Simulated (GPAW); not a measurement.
# 1T-FeI2 monolayer: simulated STM images

Aim: Tersoff-Hamann images of 1T-FeI2 monolayer at several biases.

Method: GPAW, PAW setups; layer in a repeated cell with vacuum, relaxation of atoms and in-plane cell, in the first sound run; inputs show where later runs differ, in GPAW 26.7.0.

**1. The structure**

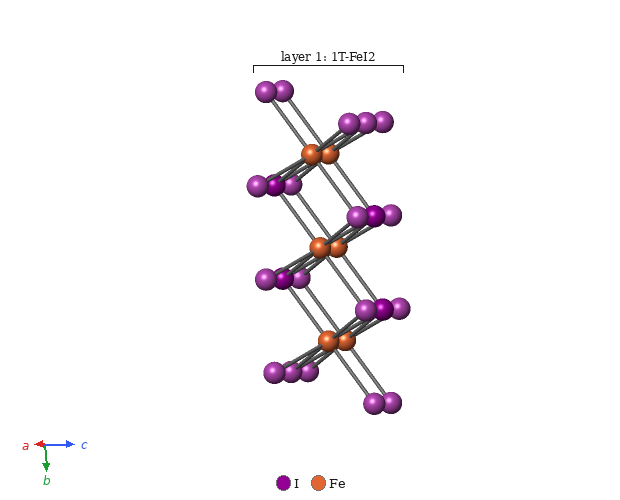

Start, viewed from the side, with the c axis across the page; iodine purple, iron orange. 1×2×1 cells are drawn. Some periodic images of atoms are drawn too.

The cell holds 3 atoms: 2 I and 1 Fe. Cell: a = 3.708 Å, b = 3.708 Å, c = 17.171 Å, α = 90.0°, β = 90.0°, γ = 120.0°. Vacuum lies along c.

**2. Relaxation**

Forces are removed first; all later runs use this geometry.

File run.py:

```python
import json
import numpy as np
from ase import Atoms
from ase.filters import FrechetCellFilter
from ase.optimize import BFGS
from gpaw import GPAW, PW

slab = Atoms(
    ['I', 'Fe', 'I'],
    positions=[
        [1.85398, 1.07040, 7.00000],
        [0.00000, 0.00000, 8.58553],
        [-0.00000, 2.14079, 10.17105]],
    cell=[[3.70796, 0.0, 0.0], [-1.85398, 3.21119, 0.0], [0.0, 0.0, 17.1711]],
    pbc=[True, True, True],
    magmoms=[0.0, 4.0, 0.0])

slab.calc = GPAW(mode=PW(600), xc='PBE', kpts={'size': (9, 9, 1), 'gamma': True},
                 occupations={'name': 'fermi-dirac', 'width': 0.05}, nbands='160%',
                 convergence={'density': 1e-05}, maxiter=200,
                 symmetry={'tolerance': 1e-3}, txt='slab.txt')
result = {}
# The in-plane cell is free; stress needs a cell that repeats along all three vectors
path = []
opt = BFGS(FrechetCellFilter(slab, mask=[1, 1, 0, 0, 0, 1]), maxstep=0.2)
opt.attach(lambda: path.append((slab.get_potential_energy(), slab.positions.tolist(), slab.get_forces().tolist())))
result['relaxed'] = bool(opt.run(fmax=0.02, steps=45))
result['path'] = path
result['cell'] = slab.cell.tolist()
print('in-plane lattice', slab.cell.cellpar().round(4)[[0, 1, 5]])
energy = slab.get_potential_energy()
fermi = slab.calc.get_fermi_level()
v = slab.calc.get_electrostatic_potential().mean((0, 1)) - fermi
n = slab.calc.get_pseudo_density().mean((0, 1))
L = slab.cell[2, 2]
z = np.arange(len(v)) * L / len(v)
low, high = slab.positions[:, 2].min(), slab.positions[:, 2].max()
below, above = np.interp([low - 4.8, high + 4.8], z, v)
slopes = [np.interp(x, z, np.gradient(v, z)) for x in (low - 4.8, high + 4.8)]
eps = np.array([[slab.calc.get_eigenvalues(k, s) for k in range(len(slab.calc.get_ibz_k_points()))]
                for s in range(slab.calc.get_number_of_spins())]) - fermi
top, bottom = eps[eps < 0].max(), eps[eps > 0].min()
dipole = slab.get_dipole_moment()[2]
print(f'energy {energy:.4f} eV, Fermi level {fermi:.4f} eV, dipole {dipole:.5f} e A')
print(f'potential 4.8 A off the faces, from the Fermi level: lower {below:.4f} eV, upper {above:.4f} eV')
print(f'slope of the potential there: lower {slopes[0]:.5f}, upper {slopes[1]:.5f} eV/A')
print(f'nearest levels on the mesh: {top:.4f} and {bottom:.4f} eV')
print('magnetic moment', round(slab.get_magnetic_moment(), 3))
result.update(energy=energy, fermi=fermi, dipole=dipole, below=below, above=above, slopes=slopes, edges=[top, bottom],
              z=z.tolist(), v=v.tolist(), n=n.tolist(), positions=slab.positions.tolist(),
              forces=slab.get_forces(apply_constraint=False).tolist(), moments=slab.get_magnetic_moments().tolist())
json.dump(result, open('result.json', 'w'))
```

Run with:

```console
> OMP_NUM_THREADS=1 OPENBLAS_NUM_THREADS=1 python run.py
```

The program printed:

```text
Step          Energy          fmax
BFGS:    0      -11.852997        1.741452
BFGS:    1      -11.968850        1.501426
BFGS:    2      -12.272009        0.325241
BFGS:    3      -12.280057        0.243824
BFGS:    4      -12.285001        0.281102
BFGS:    5      -12.293423        0.286356
BFGS:    6      -12.304199        0.217568
BFGS:    7      -12.311292        0.088914
BFGS:    8      -12.312828        0.026797
BFGS:    9      -12.312882        0.003427
in-plane lattice [  4.0324   4.0324 120.    ]
energy -12.3004 eV, Fermi level -1.2113 eV, dipole -0.00053 e A
potential 4.8 A off the faces, from the Fermi level: lower 4.9405 eV, upper 4.9424 eV
slope of the potential there: lower -0.00058, upper -0.00029 eV/A
nearest levels on the mesh: -0.0302 and 0.0102 eV
magnetic moment 4.0
```

It took 9 min on 1 thread of INTEL XEON PLATINUM 8581C at 2.10GHz (Emerald Rapids), shared host; peak memory 0.67 GiB.

Numbers from this step:

| Property | Result |
| --- | --- |
| dipole along the normal | -5.30e-4 e·Å |
| levels nearest the Fermi level on the mesh | -0.03025, 0.01025 eV from the Fermi level |
| site moments | 0.1312, 3.312, 0.1312 μB |
| sum of the site moments | 3.574 μB |

Table of electrostatic potential energy of an electron (without an applied field's), less the Fermi level, planar mean by z:

| z (Å) | electrostatic potential energy of an electron (without an applied field's), less the Fermi level, planar mean (eV) |
| --- | --- |
| 0 | 4.94 |
| 1 | 4.94 |
| 2 | 4.94 |
| 3 | 4.94 |
| 4 | 4.93 |
| 5 | 4.77 |
| 6 | 1.77 |
| 7 | -15.7 |
| 8 | -2.95 |
| 9 | -4.27 |
| 10 | -13.9 |
| 11 | -0.169 |
| 12 | 4.67 |
| 13 | 4.93 |
| 14 | 4.94 |
| 15 | 4.94 |
| 16 | 4.94 |
| 17 | 4.94 |

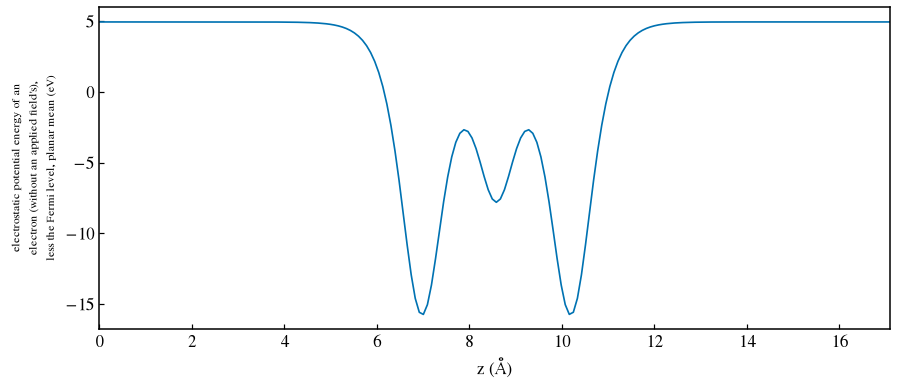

Electrostatic potential energy of an electron (without an applied field's), less the Fermi level, planar mean against z.

The pseudo valence density, planar mean oscillates, so the rows of the table below give means over windows of 1.05 Å about each position, cut where the curve ends. Its maxima inside the range that stand out by 2 % of the span (Å: e/Å³): 6.5: 0.273, 7.5: 0.320, 8.6: 0.613, 9.6: 0.320, 10.7: 0.273. Its minima: 7.0: 0.140, 7.9: 0.280, 9.3: 0.280, 10.2: 0.140.

Table of pseudo valence density, planar mean by z; means over each step:

| z (Å) | pseudo valence density, planar mean (e/Å³) |
| --- | --- |
| 2.63 | 1.1e-5 |
| 3.68 | 2.4e-4 |
| 4.73 | 0.00534 |
| 5.78 | 0.0957 |
| 6.83 | 0.215 |
| 7.88 | 0.328 |
| 8.93 | 0.418 |
| 9.98 | 0.234 |
| 11.03 | 0.174 |
| 12.08 | 0.0160 |
| 13.13 | 7.2e-4 |
| 14.18 | 3.3e-5 |

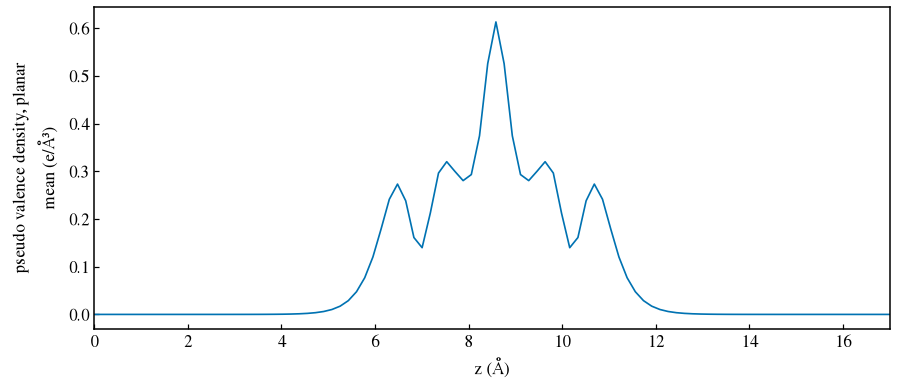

Pseudo valence density, planar mean, plotted against z.

Site moment by atom:

| atom | site moment (μB) |
| --- | --- |
| I1 | 0.13 |
| Fe2 | 3.31 |
| I3 | 0.13 |

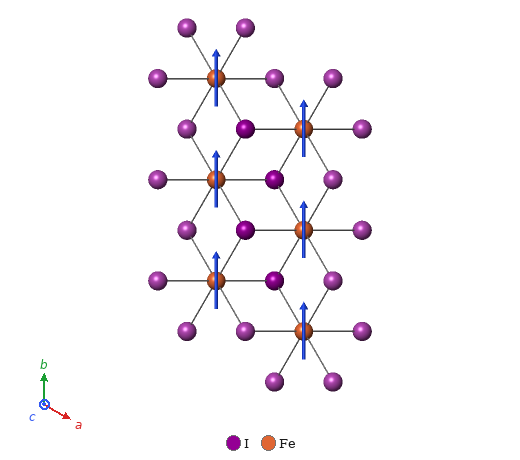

Site moment as arrows, the longest 3.31 μB. Up and down stand for the sign. Arrows give size and sign along the axis of quantisation, drawn up and down the page. 1×2×1 cells are drawn. Some periodic images of atoms are drawn too.

The relaxation lowered the energy of the cell by 0.459 eV (energies extrapolated to zero smearing; the optimiser's log prints free energies). The largest force left on a free atom is 0.0014 eV/Å.

**3. Plane waves, PBE**

The work function is the vacuum plateau of the electrostatic potential less the Fermi level; a dipole layer lets the two faces have plateaus of their own.

This step: GPAW, PAW setups; slab in vacuum (GPAW 26.7.0).

The cell differs from the one that the last finished run ended in (c 17.171 → 17.228 Å).

File run.py:

```python
import json
import numpy as np
from ase import Atoms
from ase.dft.stm import STM
from gpaw import GPAW, PW

slab = Atoms(
    ['I', 'Fe', 'I'],
    positions=[
        [2.01620, 1.16406, 7.00000],
        [-0.00000, -0.00000, 8.61378],
        [0.00000, 2.32810, 10.22756]],
    cell=[[4.03239, -0.0, 0.0], [-2.0162, 3.49215, 0.0], [0.0, 0.0, 17.2276]],
    pbc=[True, True, False],
    magmoms=[0.0, 4.0, 0.0])

slab.calc = GPAW(mode=PW(400), xc='PBE', kpts={'size': (9, 9, 1), 'gamma': True},
                 occupations={'name': 'fermi-dirac', 'width': 0.05}, nbands='160%',
                 convergence={'density': 1e-05}, maxiter=200,
                 poissonsolver={'dipolelayer': 'xy'},
                 symmetry={'tolerance': 1e-3}, txt='slab.txt')
result = {}
energy = slab.get_potential_energy()
fermi = slab.calc.get_fermi_level()
v = slab.calc.get_electrostatic_potential().mean((0, 1)) - fermi
n = slab.calc.get_pseudo_density().mean((0, 1))
L = slab.cell[2, 2]
z = np.arange(len(v)) * L / len(v)
low, high = slab.positions[:, 2].min(), slab.positions[:, 2].max()
below, above = np.interp([low - 4.8, high + 4.8], z, v)
slopes = [np.interp(x, z, np.gradient(v, z)) for x in (low - 4.8, high + 4.8)]
eps = np.array([[slab.calc.get_eigenvalues(k, s) for k in range(len(slab.calc.get_ibz_k_points()))]
                for s in range(slab.calc.get_number_of_spins())]) - fermi
top, bottom = eps[eps < 0].max(), eps[eps > 0].min()
dipole = slab.get_dipole_moment()[2]
print(f'energy {energy:.4f} eV, Fermi level {fermi:.4f} eV, dipole {dipole:.5f} e A')
print(f'potential 4.8 A off the faces, from the Fermi level: lower {below:.4f} eV, upper {above:.4f} eV')
print(f'slope of the potential there: lower {slopes[0]:.5f}, upper {slopes[1]:.5f} eV/A')
print(f'nearest levels on the mesh: {top:.4f} and {bottom:.4f} eV')
print('magnetic moment', round(slab.get_magnetic_moment(), 3))
result.update(energy=energy, fermi=fermi, dipole=dipole, below=below, above=above, slopes=slopes, edges=[top, bottom],
              z=z.tolist(), v=v.tolist(), n=n.tolist(), positions=slab.positions.tolist(),
              forces=slab.get_forces(apply_constraint=False).tolist(), moments=slab.get_magnetic_moments().tolist())

# Images need the states of the whole zone, up to time reversal
slab.calc = slab.calc.fixed_density(symmetry={'point_group': False}, txt='states.txt', nbands='220%',
                                    convergence={'bands': 'CBM+0.8'})
stm = STM(slab)
result['stm'] = []
for bias in [-0.5, 0.5]:
    height = high + 4.0
    current = stm.get_averaged_current(bias, height)
    x, y, h = stm.scan(bias, current)
    i, f = divmod(height / L * stm.ldos.shape[2], 1)
    I = abs((1 - f) * stm.ldos[:, :, int(i)] + f * stm.ldos[:, :, int(i) + 1])
    print(f'bias {bias} V: mean current at 4.0 A {current:.4e}, corrugation {np.ptp(h):.4f} A')
    result['stm'].append(dict(bias=bias, current=current, h=(h - high).tolist(), I=I.tolist()))
json.dump(result, open('result.json', 'w'))
```

The program printed:

```text
energy -12.1844 eV, Fermi level -1.2209 eV, dipole -0.00043 e A
potential 4.8 A off the faces, from the Fermi level: lower 4.9360 eV, upper 4.9423 eV
slope of the potential there: lower -0.00018, upper 0.00018 eV/A
nearest levels on the mesh: -0.0302 and 0.0102 eV
magnetic moment 4.0
bias -0.5 V: mean current at 4.0 A 2.8461e-07, corrugation 0.3968 A
bias 0.5 V: mean current at 4.0 A 8.8653e-07, corrugation 0.3587 A
```

Elapsed: 90 s, on 1 thread; peak memory 0.49 GiB.

This step gave:

| Property | Result |
| --- | --- |
| dipole along the normal | -4.32e-4 e·Å |
| levels nearest the Fermi level on the mesh | -0.03021, 0.01017 eV from the Fermi level |
| upper work function | 4.942 eV |
| lower work function | 4.936 eV |
| site moments | 0.1308, 3.310, 0.1308 μB |
| corrugation -0.5 | 0.3968 Å |
| corrugation 0.5 | 0.3587 Å |
| sum of the site moments | 3.572 μB |

Electrostatic potential energy of an electron (without an applied field's), less the Fermi level, planar mean against z:

| z (Å) | electrostatic potential energy of an electron (without an applied field's), less the Fermi level, planar mean (eV) |
| --- | --- |
| 0 | 4.94 |
| 1 | 4.94 |
| 2 | 4.94 |
| 3 | 4.94 |
| 4 | 4.93 |
| 5 | 4.78 |
| 6 | 2.01 |
| 7 | -15.8 |
| 8 | -2.86 |
| 9 | -4.59 |
| 10 | -13.3 |
| 11 | -0.572 |
| 12 | 4.64 |
| 13 | 4.93 |
| 14 | 4.94 |
| 15 | 4.94 |
| 16 | 4.94 |
| 17 | 4.94 |

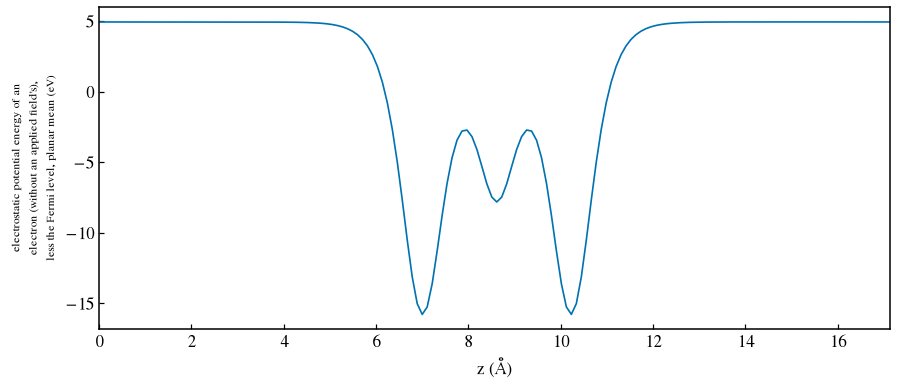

Electrostatic potential energy of an electron (without an applied field's), less the Fermi level, planar mean against z.

The pseudo valence density, planar mean oscillates, so the rows of the table below give means over windows of 1.08 Å about each position, cut where the curve ends. Its maxima inside the range that stand out by 2 % of the span (Å: e/Å³): 6.5: 0.270, 7.5: 0.320, 8.6: 0.613, 9.7: 0.320, 10.8: 0.270. Its minima: 6.9: 0.151, 8.0: 0.280, 9.3: 0.280, 10.3: 0.151.

Pseudo valence density, planar mean against z; means over each step:

| z (Å) | pseudo valence density, planar mean (e/Å³) |
| --- | --- |
| 2.70 | 1.3e-5 |
| 3.78 | 3.1e-4 |
| 4.86 | 0.00765 |
| 5.94 | 0.126 |
| 7.02 | 0.225 |
| 8.10 | 0.378 |
| 9.18 | 0.366 |
| 10.26 | 0.222 |
| 11.34 | 0.115 |
| 12.42 | 0.00660 |
| 13.50 | 2.7e-4 |
| 14.58 | 1.2e-5 |

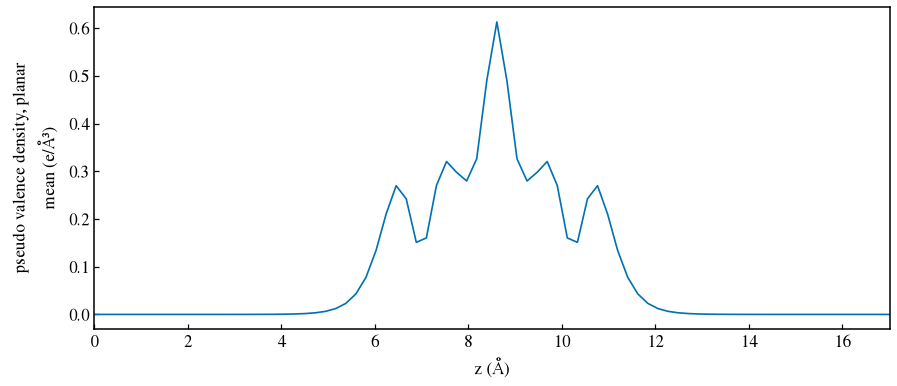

Pseudo valence density, planar mean, plotted against z.

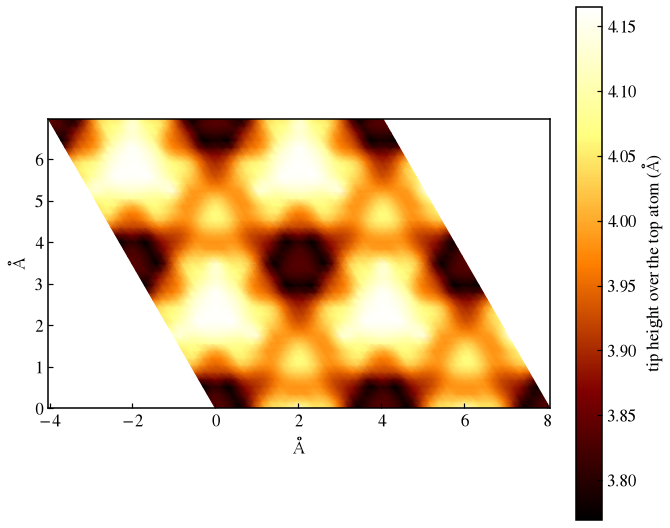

Tip height over the top atom over a1 and a2. Sample bias -0.5 V, constant current at the mean current 4.0 Å over the top atom. The cell is repeated, with its origin at the lower left corner.

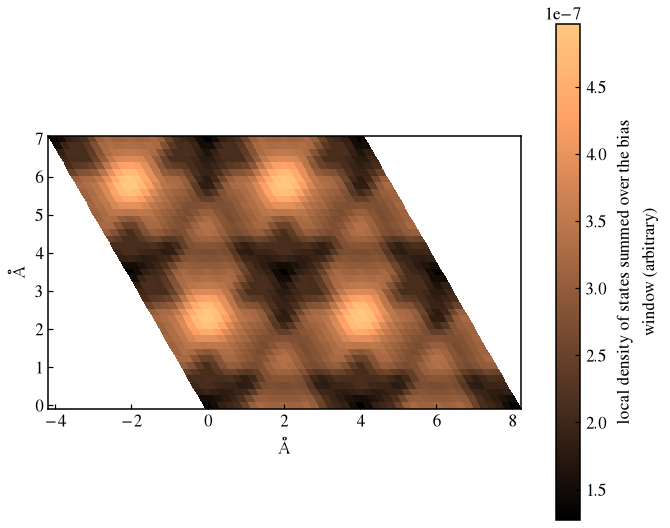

Local density of states summed over the bias window over a1 and a2. Sample bias -0.5 V, constant height 4.0 Å over the top atom. The cell is repeated, with its origin at the lower left corner.

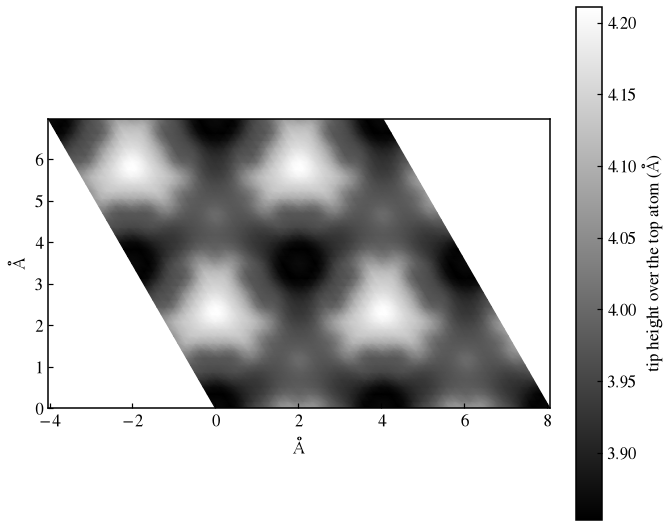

Tip height over the top atom over a1 and a2. Sample bias 0.5 V, constant current at the mean current 4.0 Å over the top atom. The cell is repeated, with its origin at the lower left corner.

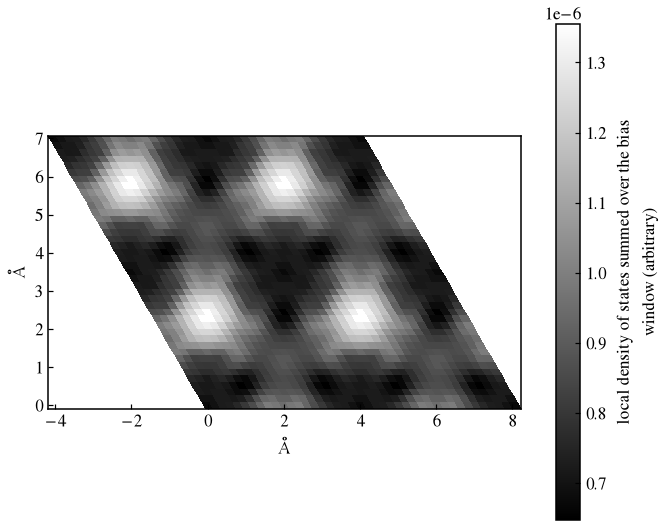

Local density of states summed over the bias window over a1 and a2. Sample bias 0.5 V, constant height 4.0 Å over the top atom. The cell is repeated, with its origin at the lower left corner.

The potential is flat to 1.8e-4 eV/Å where it is read, so the vacuum is wide enough.

**4. A changed run**

One more run, with changed settings.

run.py, as its differences from that of step 3:

```diff
@@ -3,3 +3,2 @@
 from ase import Atoms
-from ase.dft.stm import STM
 from gpaw import GPAW, PW
@@ -17,4 +16,4 @@
 slab.calc = GPAW(mode=PW(400), xc='PBE', kpts={'size': (9, 9, 1), 'gamma': True},
-                 occupations={'name': 'fermi-dirac', 'width': 0.05}, nbands='160%',
-                 convergence={'density': 1e-05}, maxiter=200,
+                 occupations={'name': 'fermi-dirac', 'width': 1.0}, nbands='160%',
+                 convergence={'density': 1e-05}, maxiter=75,
                  poissonsolver={'dipolelayer': 'xy'},
@@ -43,16 +42,2 @@
               forces=slab.get_forces(apply_constraint=False).tolist(), moments=slab.get_magnetic_moments().tolist())
-
-# Images need the states of the whole zone, up to time reversal
-slab.calc = slab.calc.fixed_density(symmetry={'point_group': False}, txt='states.txt', nbands='220%',
-                                    convergence={'bands': 'CBM+0.8'})
-stm = STM(slab)
-result['stm'] = []
-for bias in [-0.5, 0.5]:
-    height = high + 4.0
-    current = stm.get_averaged_current(bias, height)
-    x, y, h = stm.scan(bias, current)
-    i, f = divmod(height / L * stm.ldos.shape[2], 1)
-    I = abs((1 - f) * stm.ldos[:, :, int(i)] + f * stm.ldos[:, :, int(i) + 1])
-    print(f'bias {bias} V: mean current at 4.0 A {current:.4e}, corrugation {np.ptp(h):.4f} A')
-    result['stm'].append(dict(bias=bias, current=current, h=(h - high).tolist(), I=I.tolist()))
 json.dump(result, open('result.json', 'w'))
```

The program printed:

```text
energy -12.1474 eV, Fermi level -0.9537 eV, dipole -0.00043 e A
potential 4.8 A off the faces, from the Fermi level: lower 4.8353 eV, upper 4.8416 eV
slope of the potential there: lower -0.05092, upper 0.05092 eV/A
nearest levels on the mesh: -0.0012 and 0.0484 eV
magnetic moment 0.0
```

The job ended after 32 s (1 thread; peak memory 0.25 GiB).

The run finished. A setting was moved off its sound value on purpose, so it serves as a test and not as the result.

The fault put into the input: a smearing of electronvolts (width = 1.0).

The two runs compared:

| quantity | this run | sound run | difference |
| --- | --- | --- | --- |
| sum of the site moments (μB) | 1.386e-5 | 3.5715 | -3.57 |

The two runs differ clearly in the sum of the site moments: 1.4e-5 μB against 3.57 μB.

**5. What came out**

| Property | Result |
| --- | --- |
| work function, upper and lower face | 4.942 and 4.936 eV |
| dipole along the normal | -4.3e-4 e Å |
| corrugation at -0.5 V | 0.397 Å |
| corrugation at 0.5 V | 0.359 Å |

What this shows: The tip height varies by 0.36 to 0.40 Å over the cell, much the same at every bias tried. Negative sample bias images filled states, positive bias empty ones. The images are of Tersoff-Hamann type: an s-wave tip, no tip-sample forces, heights closer than in a microscope. The starting lattice was a guess from atomic radii; the relaxation moved it by 9 %. The small printed dipole stands for a step of 5.5 meV from the lower to the upper face, and the probes find 6.3 meV; values this small are near the numerical noise of both. One magnetic start was tried; another order may lie lower. The layer's cell and atoms come from the relaxation; spin-orbit coupling and temperature are left out.

[Logs are printed without paths, hosts, clocks, repeated set-up lines and the standing remarks that a program may print on its own settings, such as how far it seeks lower states.]

[Hosts, paths, dates, database ids (printed as entryN), source tags and the programs' standing remarks are cut or masked in the printed files.]
